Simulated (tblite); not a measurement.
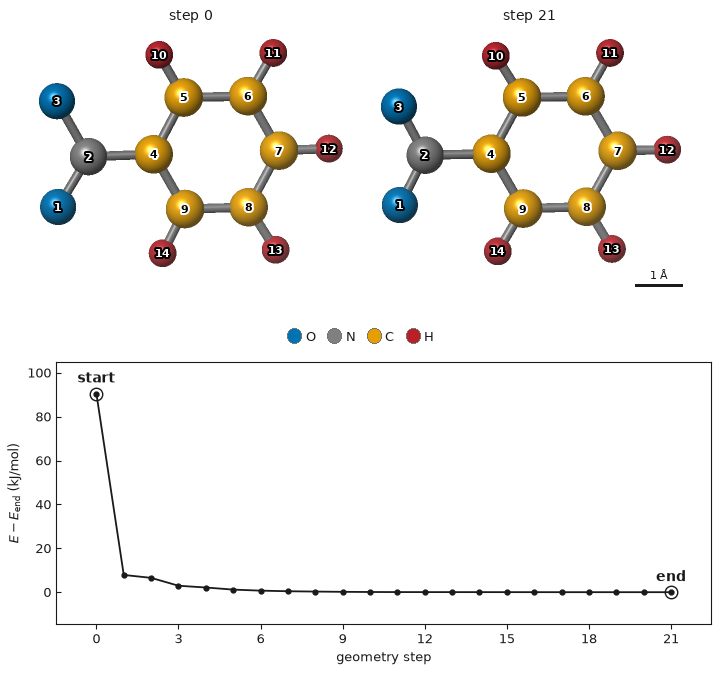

First and last geometry of a relaxation of C₆H₅NO₂, with the history of the run. The picture is a ball-and-stick view, seen face on.

All numbers below come from GFN2-xTB geometry optimisation, gas phase in tblite. 

### Read the history and describe the run.

It converged. After 21 geometry steps the energy has fallen by 90.5 kJ/mol. O3 moves most after the best rigid fit: 0.14 Å. Largest moves by element: O 0.14 Å, H 0.07 Å, N 0.04 Å, C 0.02 Å. Among the contacts that change: N2–O3 1.396 → 1.213 Å, O1–N2 1.275 → 1.212 Å, C8–H13 1.107 → 1.079 Å, N2–C4 1.420 → 1.442 Å. Bond angles that change, for instance: O1–N2–O3 119.4° → 124.7°, O1–N2–C4 122.5° → 117.7°, C4–C9–H14 123.3° → 119.3°.

Timing: the GFN2-xTB geometry optimisation behind this (14 atoms in its input) needed 0.12 s of wall time on one thread of Arm Neoverse V1, with a peak memory of 0.18 GiB. The host was shared, so the time is rough.
